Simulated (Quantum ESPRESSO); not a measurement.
# Ta(100) under a row of overlayers, part 2 of 11

Aim: how a monolayer of each of several elements shifts the work function of Ta(100).

Quantum ESPRESSO 7.5; plane-wave DFT, PBE, GBRV ultrasoft pseudopotentials.

So far. Step 2 (Relaxing the ions, clean face, with nosym = False): The message: “checkallsym (1): some of the original symmetry operations not satisfied”. The slab starts symmetric, and holding atoms on one side alone breaks that symmetry at the first step; without symmetry the check falls away, at the price of more k points. Step 3 (Relaxation with pw.x, clean face): The relaxation lowers the energy by 32 meV an atom. On the free atoms the largest force ends at 0.000 eV/Å.

## 4. Self-consistent run, clean face

The effective screening medium with bc1 puts vacuum on both sides and removes the images along the normal. The slab must sit about z = 0, symmetry is kept, and the .esm1 file holds the planar potential.

The input, clean.esm.in:

```
&control
  prefix = 'clean.esm'
  outdir = './out'
  pseudo_dir = './pseudo'
  calculation = 'scf'
  tprnfor = .true.
/
&system
  ibrav = 0
  nat = 5
  ntyp = 1
  ecutwfc = 40
  ecutrho = 200
  occupations = 'smearing'
  smearing = 'mv'
  degauss = 0.02
  assume_isolated = 'esm'
  esm_bc = 'bc1'
/
&electrons
  conv_thr = 1e-07
  mixing_beta = 0.4
  electron_maxstep = 120
  mixing_mode = 'local-TF'
/
ATOMIC_SPECIES
  Ta  180.9479  ta_pbe_v1.uspp.F.UPF
CELL_PARAMETERS angstrom
  3.31000000000000 0.00000000000000 0.00000000000000
  0.00000000000000 3.31000000000000 0.00000000000000
  0.00000000000000 0.00000000000000 22.62000000000000
ATOMIC_POSITIONS crystal
  Ta  0.000000000000 0.000000000000 -0.142306593950
  Ta  0.500000000000 0.500000000000 -0.069141253550
  Ta  0.000000000000 0.000000000000 0.004024086850
  Ta  0.499999990200 0.500000006500 0.078879751450
  Ta  -0.000000013100 0.000000008900 0.142306593950
K_POINTS automatic
  8 8 1 0 0 0
```

The run is started by

```bash
> OMP_NUM_THREADS=1 mpirun -n 4 pw.x -nk 4 -in clean.esm.in > clean.esm.out
```

What it wrote:

```text
[banner, memory and clock lines left out]
Program PWSCF v.7.5 starts
[citation notice left out]

[...]
Message from routine setup:
[...]
bravais-lattice index     =            0
     lattice parameter (alat)  =       6.2550  a.u.
     unit-cell volume          =    1672.4194 (a.u.)^3
     number of atoms/cell      =            5
     number of atomic types    =            1
     number of electrons       =        65.00
     number of Kohn-Sham states=           40
     kinetic-energy cutoff     =      40.0000  Ry
     charge density cutoff     =     200.0000  Ry
     scf convergence threshold =      1.0E-07
     mixing beta               =       0.4000
     number of iterations used =            8  local-TF  mixing
     Exchange-correlation= SLA  PW   PBE  PBE
                           (   1   4   3   4   0   0   0)

     Effective Screening Medium Method
     Boundary Conditions: Vacuum-Slab-Vacuum
     total charge in unit cell        =   0.0000
     grid points for fit at edges     =        4

[...]
PseudoPot. # 1 for Ta read from file:
     ./pseudo/ta_pbe_v1.uspp.F.UPF
     Pseudo is Ultrasoft + core correction, Zval = 13.0
     Generated by new atomic code, or converted to UPF format
     Using radial grid of  921 points,  7 beta functions with:
                l(1) =   0
                l(2) =   0
                l(3) =   1
                l(4) =   1
                l(5) =   2
                l(6) =   2
                l(7) =   3
     Q(r) pseudized with  6 coefficients,  rinner =    1.300   1.300   1.300
                                                       1.300   1.300   1.300
                                                       1.300

     atomic species   valence    mass     pseudopotential
     Ta               13.00   180.94790     Ta( 1.00)

      8 Sym. Ops. (no inversion) found

[...]
number of k points=    15  Marzari-Vanderbilt smearing, width (Ry)=  0.0200
[...]
Dense  grid:    79701 G-vectors     FFT dimensions: (  30,  30, 200)

     Smooth grid:    57253 G-vectors     FFT dimensions: (  25,  25, 180)

     Initial potential from superposition of free atoms

     starting charge      64.9944, renormalised to      65.0000

     negative rho (up, down):  4.697E-01 0.000E+00
     Starting wfcs are   65 randomized atomic wfcs

     per-process dynamical memory:    74.8 Mb

     Self-consistent Calculation

     iteration #  1     ecut=    40.00 Ry     beta= 0.40
     Davidson diagonalization with overlap
     ethr =  1.00E-02,  avg # of iterations =  1.2

     negative rho (up, down):  4.745E-01 0.000E+00

     total energy              =    -709.13287127 Ry
     estimated scf accuracy    <       3.96991559 Ry

     iteration #  2     ecut=    40.00 Ry     beta= 0.40
[...]
negative rho (up, down):  4.879E-01 0.000E+00

[...]
total energy              =    -708.77115638 Ry
     estimated scf accuracy    <       2.24602001 Ry

     iteration #  3     ecut=    40.00 Ry     beta= 0.40
[...]
negative rho (up, down):  4.778E-01 0.000E+00

[...]
total energy              =    -708.84616584 Ry
     estimated scf accuracy    <       1.42470055 Ry

     iteration #  4     ecut=    40.00 Ry     beta= 0.40
[...]
negative rho (up, down):  4.806E-01 0.000E+00

[...]
total energy              =    -709.14972181 Ry
     estimated scf accuracy    <       1.77406107 Ry

     iteration #  5     ecut=    40.00 Ry     beta= 0.40
[...]
negative rho (up, down):  4.843E-01 0.000E+00

[...]
total energy              =    -709.04044554 Ry
     estimated scf accuracy    <       2.13294387 Ry

     iteration #  6     ecut=    40.00 Ry     beta= 0.40
[...]
negative rho (up, down):  4.824E-01 0.000E+00

[...]
total energy              =    -709.08143620 Ry
     estimated scf accuracy    <       0.63623430 Ry

[...]
iteration # 46     ecut=    40.00 Ry     beta= 0.40
[...]
negative rho (up, down):  4.880E-01 0.000E+00

[...]
total energy              =    -709.13049060 Ry
     estimated scf accuracy    <       0.00000166 Ry

     iteration # 47     ecut=    40.00 Ry     beta= 0.40
[...]
negative rho (up, down):  4.880E-01 0.000E+00

[...]
total energy              =    -709.13049563 Ry
     estimated scf accuracy    <       0.00000022 Ry

     iteration # 48     ecut=    40.00 Ry     beta= 0.40
[...]
negative rho (up, down):  4.880E-01 0.000E+00

[...]
total energy              =    -709.13049105 Ry
     estimated scf accuracy    <       0.00000018 Ry

     iteration # 49     ecut=    40.00 Ry     beta= 0.40
[...]
negative rho (up, down):  4.880E-01 0.000E+00

[...]
End of self-consistent calculation

          k = 0.0000 0.0000 0.0000 (  7143 PWs)   bands (ev):

   -72.1599 -71.8458 -71.2408 -71.1428 -70.9287 -38.6844 -38.5131 -38.5131
   -38.4719 -38.3067 -38.3067 -37.9483 -37.7952 -37.7952 -37.6338 -37.4376
   -37.4376 -37.2995 -37.1836 -37.1836 -11.4110  -9.9552  -8.0209  -7.6825
    -7.4202  -6.8581  -6.8497  -5.1077  -4.0221  -3.8427  -3.4163  -3.4160
    -3.3301  -3.1954  -3.1947  -2.7690  -2.7673  -2.7672  -2.5920  -0.8178

          k = 0.0000 0.1250 0.0000 (  7139 PWs)   bands (ev):

   -72.1586 -71.8437 -71.2357 -71.1451 -70.9298 -38.6884 -38.5489 -38.5047
   -38.4900 -38.3438 -38.2885 -37.9339 -37.8705 -37.7798 -37.5729 -37.4821
   -37.4467 -37.2677 -37.2066 -37.2047 -11.0860  -9.6975  -7.9002  -7.4805
    -7.2058  -6.9239  -6.5087  -5.1296  -4.2346  -4.0010  -3.9349  -3.8002
    -3.5707  -3.2474  -3.1192  -3.1104  -2.7714  -1.9440  -1.8892  -1.8485

[...]
the Fermi energy is    -3.8653 ev

!    total energy              =    -709.13047823 Ry
     estimated scf accuracy    <       0.00000003 Ry
     smearing contrib. (-TS)   =      -0.00061407 Ry
     internal energy E=F+TS    =    -709.12986415 Ry

     The total energy is F=E-TS. E is the sum of the following terms:
     one-electron contribution =    6821.58108879 Ry
     hartree contribution      =   -3433.01485082 Ry
     xc contribution           =    -210.88974139 Ry
     ewald contribution        =   -3886.80636074 Ry

     convergence has been achieved in  49 iterations

     negative rho (up, down):  4.880E-01 0.000E+00

     Forces acting on atoms (cartesian axes, Ry/au):

     atom    1 type  1   force =     0.00000000    0.00000000    0.05527338
     atom    2 type  1   force =     0.00000000    0.00000000   -0.05949513
     atom    3 type  1   force =     0.00000000    0.00000000    0.00406646
     atom    4 type  1   force =     0.00000000    0.00000000   -0.00003006
     atom    5 type  1   force =     0.00000000    0.00000000    0.00015638

     Total force =     0.081310     Total SCF correction =     0.000560

[...]
```

It took 2.3 min on 4 MPI ranks of Arm Neoverse V1, shared host; peak memory 0.87 GiB; 9.4 min of CPU time.

This step gave:

- free energy: -9648.2117 eV
- Fermi energy: -3.865 eV
- vacuum line at the lower end of the cell, over the Fermi level: 3.982 eV
- vacuum line at the upper end of the cell, over the Fermi level: 3.749 eV

The potential energy, planar mean oscillates, so the rows of the table below give means over windows of 2 Å about each position, cut where the curve ends. Its maxima inside the range that stand out by 2 % of the span (Å: eV): -1.6: -4.87, 0.1: -4.93, 1.7: -4.95. Its minima: -2.5: -6.15, -0.8: -6.16, 0.9: -5.81, 2.5: -8.03.

Electrostatic potential energy of an electron; zero at the Fermi level. Potential energy, planar mean against z; means over each step:

| z (Å) | potential energy, planar mean (eV) |
| --- | --- |
| -10 | 3.98 |
| -8 | 3.98 |
| -6 | 3.74 |
| -4 | -2.04 |
| -2 | -5.52 |
| 0 | -5.54 |
| 2 | -6.20 |
| 4 | -2.04 |
| 6 | 3.53 |
| 8 | 3.74 |
| 10 | 3.75 |

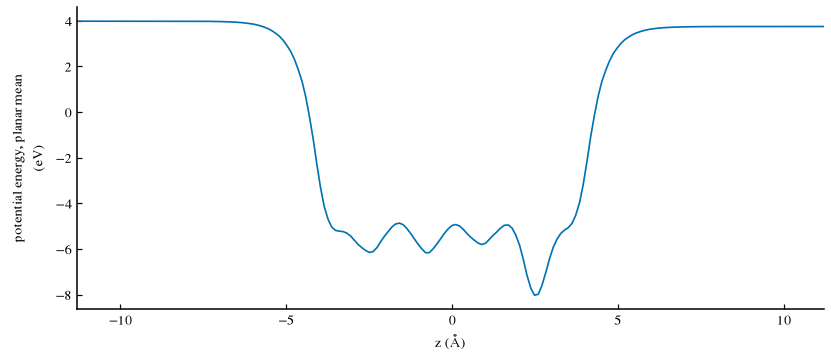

Potential energy, planar mean, plotted against z.

The vacuum levels are read from the outermost 0.7 Å of the cell on either side.

The run needed 49 iterations to bring the estimated error under 1e-07 Ry; the largest force on any atom, held or free, is 1.53 eV/Å.

Inside the slab this potential holds the local part of the pseudopotentials, which can be repulsive at the nuclei; only its value in the vacuum has a meaning of its own.

## 5. Projected density of states, clean face

projwfc.x splits the states by atom and orbital; the spilling says how much the atomic basis misses.

The input, clean.pdos.in:

```
&projwfc
  prefix = 'clean.esm'
  outdir = './out'
  filpdos = 'clean.pdos'
  Emin = -11.865
  Emax = 0.135
  DeltaE = 0.1
  ngauss = 0
  degauss = 0.01
/
```

The run is started by

```bash
> OMP_NUM_THREADS=1 mpirun -n 4 projwfc.x -in clean.pdos.in > clean.pdos.out
```

What it wrote:

```text
[banner, memory and clock lines left out]
Program PROJWFC v.7.5 starts

          URL

     ./out/clean.esm.save/

     IMPORTANT: XC functional enforced from input :
     Exchange-correlation= PBE
                           (   1   4   3   4   0   0   0)
     Any further DFT definition will be discarded
     Please, verify this is what you really want

     negative rho (up, down):  4.880E-01 0.000E+00

     Gaussian broadening (read from input): ngauss,degauss=   0    0.010000

     Calling projwave ....
     one sub-group per band group will be used

     linear algebra parallelized on   4 procs

  Problem Sizes
  natomwfc =           65
  nx       =           33
  nbnd     =           40
  nkstot   =           15
  npwx     =         1809
  nkb      =          125

     Atomic states used for projection
     (read from pseudopotential files):

     state #   1: atom   1 (Ta ), wfc  1 (l=0 m= 1)
     state #   2: atom   1 (Ta ), wfc  2 (l=1 m= 1)
     state #   3: atom   1 (Ta ), wfc  2 (l=1 m= 2)
     state #   4: atom   1 (Ta ), wfc  2 (l=1 m= 3)
     state #   5: atom   1 (Ta ), wfc  3 (l=2 m= 1)
     state #   6: atom   1 (Ta ), wfc  3 (l=2 m= 2)
     state #   7: atom   1 (Ta ), wfc  3 (l=2 m= 3)
     state #   8: atom   1 (Ta ), wfc  3 (l=2 m= 4)
     state #   9: atom   1 (Ta ), wfc  3 (l=2 m= 5)
     state #  10: atom   1 (Ta ), wfc  4 (l=0 m= 1)
     state #  11: atom   1 (Ta ), wfc  5 (l=1 m= 1)
     state #  12: atom   1 (Ta ), wfc  5 (l=1 m= 2)
     state #  13: atom   1 (Ta ), wfc  5 (l=1 m= 3)
     state #  14: atom   2 (Ta ), wfc  1 (l=0 m= 1)
     state #  15: atom   2 (Ta ), wfc  2 (l=1 m= 1)
     state #  16: atom   2 (Ta ), wfc  2 (l=1 m= 2)
     state #  17: atom   2 (Ta ), wfc  2 (l=1 m= 3)
     state #  18: atom   2 (Ta ), wfc  3 (l=2 m= 1)
     state #  19: atom   2 (Ta ), wfc  3 (l=2 m= 2)
     state #  20: atom   2 (Ta ), wfc  3 (l=2 m= 3)
     state #  21: atom   2 (Ta ), wfc  3 (l=2 m= 4)
     state #  22: atom   2 (Ta ), wfc  3 (l=2 m= 5)
     state #  23: atom   2 (Ta ), wfc  4 (l=0 m= 1)
     state #  24: atom   2 (Ta ), wfc  5 (l=1 m= 1)
     state #  25: atom   2 (Ta ), wfc  5 (l=1 m= 2)
     state #  26: atom   2 (Ta ), wfc  5 (l=1 m= 3)
     state #  27: atom   3 (Ta ), wfc  1 (l=0 m= 1)
     state #  28: atom   3 (Ta ), wfc  2 (l=1 m= 1)
     state #  29: atom   3 (Ta ), wfc  2 (l=1 m= 2)
     state #  30: atom   3 (Ta ), wfc  2 (l=1 m= 3)
     state #  31: atom   3 (Ta ), wfc  3 (l=2 m= 1)
     state #  32: atom   3 (Ta ), wfc  3 (l=2 m= 2)
     state #  33: atom   3 (Ta ), wfc  3 (l=2 m= 3)
     state #  34: atom   3 (Ta ), wfc  3 (l=2 m= 4)
     state #  35: atom   3 (Ta ), wfc  3 (l=2 m= 5)
     state #  36: atom   3 (Ta ), wfc  4 (l=0 m= 1)
     state #  37: atom   3 (Ta ), wfc  5 (l=1 m= 1)
     state #  38: atom   3 (Ta ), wfc  5 (l=1 m= 2)
     state #  39: atom   3 (Ta ), wfc  5 (l=1 m= 3)
     state #  40: atom   4 (Ta ), wfc  1 (l=0 m= 1)
     state #  41: atom   4 (Ta ), wfc  2 (l=1 m= 1)
     state #  42: atom   4 (Ta ), wfc  2 (l=1 m= 2)
     state #  43: atom   4 (Ta ), wfc  2 (l=1 m= 3)
     state #  44: atom   4 (Ta ), wfc  3 (l=2 m= 1)
     state #  45: atom   4 (Ta ), wfc  3 (l=2 m= 2)
     state #  46: atom   4 (Ta ), wfc  3 (l=2 m= 3)
     state #  47: atom   4 (Ta ), wfc  3 (l=2 m= 4)
     state #  48: atom   4 (Ta ), wfc  3 (l=2 m= 5)
     state #  49: atom   4 (Ta ), wfc  4 (l=0 m= 1)
     state #  50: atom   4 (Ta ), wfc  5 (l=1 m= 1)
     state #  51: atom   4 (Ta ), wfc  5 (l=1 m= 2)
     state #  52: atom   4 (Ta ), wfc  5 (l=1 m= 3)
     state #  53: atom   5 (Ta ), wfc  1 (l=0 m= 1)
     state #  54: atom   5 (Ta ), wfc  2 (l=1 m= 1)
     state #  55: atom   5 (Ta ), wfc  2 (l=1 m= 2)
     state #  56: atom   5 (Ta ), wfc  2 (l=1 m= 3)
     state #  57: atom   5 (Ta ), wfc  3 (l=2 m= 1)
     state #  58: atom   5 (Ta ), wfc  3 (l=2 m= 2)
     state #  59: atom   5 (Ta ), wfc  3 (l=2 m= 3)
     state #  60: atom   5 (Ta ), wfc  3 (l=2 m= 4)
     state #  61: atom   5 (Ta ), wfc  3 (l=2 m= 5)
     state #  62: atom   5 (Ta ), wfc  4 (l=0 m= 1)
     state #  63: atom   5 (Ta ), wfc  5 (l=1 m= 1)
     state #  64: atom   5 (Ta ), wfc  5 (l=1 m= 2)
     state #  65: atom   5 (Ta ), wfc  5 (l=1 m= 3)

[... projections of each state ...]
Lowdin Charges:

     Atom #   1: total charge =  12.8817, s =  2.4382,
     Atom #   1: total charge =  12.8817, p =  6.7929, pz=  2.1958, px=  2.2985, py=  2.2985,
     Atom #   1: total charge =  12.8817, d =  3.6507, dz2=  0.7533, dxz=  0.7094, dyz=  0.7094, dx2-y2=  0.7326, dxy=  0.7460,
     Atom #   2: total charge =  13.1088, s =  2.3011,
     Atom #   2: total charge =  13.1088, p =  6.9943, pz=  2.3411, px=  2.3266, py=  2.3266,
     Atom #   2: total charge =  13.1088, d =  3.8135, dz2=  0.6542, dxz=  0.8619, dyz=  0.8619, dx2-y2=  0.6152, dxy=  0.8203,
     Atom #   3: total charge =  12.9518, s =  2.2790,
     Atom #   3: total charge =  12.9518, p =  6.9061, pz=  2.3161, px=  2.2950, py=  2.2950,
     Atom #   3: total charge =  12.9518, d =  3.7667, dz2=  0.6145, dxz=  0.8051, dyz=  0.8051, dx2-y2=  0.7182, dxy=  0.8239,
     Atom #   4: total charge =  13.1518, s =  2.2901,
     Atom #   4: total charge =  13.1518, p =  6.9578, pz=  2.3270, px=  2.3154, py=  2.3154,
     Atom #   4: total charge =  13.1518, d =  3.9039, dz2=  0.6710, dxz=  0.8731, dyz=  0.8731, dx2-y2=  0.6200, dxy=  0.8668,
     Atom #   5: total charge =  12.8600, s =  2.4137,
     Atom #   5: total charge =  12.8600, p =  6.7396, pz=  2.1718, px=  2.2839, py=  2.2839,
     Atom #   5: total charge =  12.8600, d =  3.7067, dz2=  0.7497, dxz=  0.6968, dyz=  0.6968, dx2-y2=  0.7259, dxy=  0.8376,
     Spilling Parameter:   0.0007

Note: The following floating-point exceptions are signalling: IEEE_DIVIDE_BY_ZERO IEEE_UNDERFLOW_FLAG
Note: The following floating-point exceptions are signalling: IEEE_DIVIDE_BY_ZERO IEEE_UNDERFLOW_FLAG
Note: The following floating-point exceptions are signalling: IEEE_DIVIDE_BY_ZERO IEEE_UNDERFLOW_FLAG
Note: The following floating-point exceptions are signalling: IEEE_DIVIDE_BY_ZERO IEEE_UNDERFLOW_FLAG
```

Elapsed: 1.5 s, on 4 MPI ranks; peak memory 0.15 GiB; 5.9 s of CPU time.

Numbers from this step:

```
spilling of the projection : 7.00e-4
```

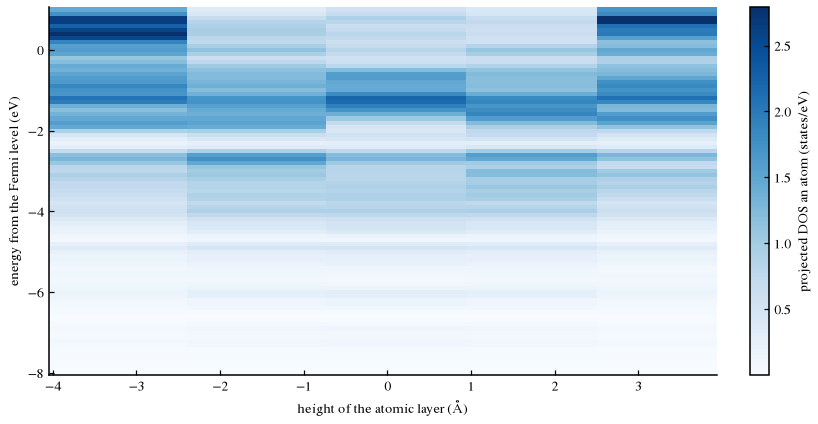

Projected DOS an atom over height of the atomic layer and energy from the Fermi level. Columns are the atomic layers from the bottom up.

The atomic orbitals miss 0.1 % of the occupied states; for empty states the projections can miss much more.

(Part 2 of 11 ends here.)

[Logs are printed without paths, hosts, clocks, repeated set-up lines and the standing remarks that a program may print on its own settings, such as how far it seeks lower states.]

[Hosts, paths, dates, database ids (printed as entryN), source tags and the programs' standing remarks are cut or masked in the printed files.]

[Maps of the electrostatic potential energy from the unnamed code leave out the sawtooth potential of an applied field or a dipole correction, so their vacuum need not be flat; planar profiles and work functions include it.]
